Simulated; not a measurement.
```yaml
atoms:
  - { symbol: Cu, position_ang: [-0.0058, 0.0054, -1.2274] }
  - { symbol: C, position_ang: [-0.3920, 0.5691, 0.6836] }
  - { symbol: C, position_ang: [0.3979, -0.5743, 0.6749] }
  - { symbol: H, position_ang: [0.0544, 1.5712, 0.8050] }
  - { symbol: H, position_ang: [-1.4869, 0.5063, 0.8077] }
  - { symbol: H, position_ang: [-0.0473, -1.5775, 0.7918] }
  - { symbol: H, position_ang: [1.4940, -0.5126, 0.7892] }
  - { symbol: Cl, position_ang: [-0.0142, 0.0124, -3.3248] }
```

Geometry: PBE-D4/def2-SVP.

Theory: RKS PBE0-D4/def2-TZVP.

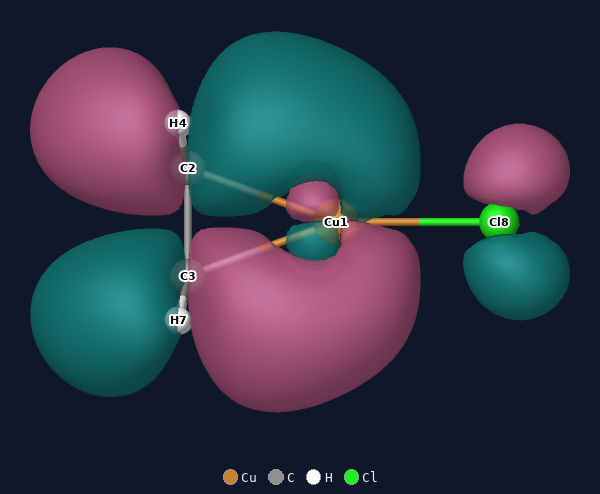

C2H4ClCu (Cu(C2H4)Cl). The LUMO at ±0.06 Å⁻³ᐟ² (teal and pink are the two phases), seen across its widest extent.

### Where does this orbital lie, and at what energy?

By Hirshfeld shares it lies mainly on C2 (about 25 %), C3 (about 25 %) and Cu1 (about 25 %). Its energy is −2.13 eV.

The PBE0-D4/def2-TZVP single point behind this (8 atoms in its input) took 2.4 s of wall time on 4 threads of Arm Neoverse V2. Command: `dft run in.yaml --threads 4 --pin off --events-out ev --progress --plain --max-ram 3916MiB`. The host was shared, and the program was a development build.
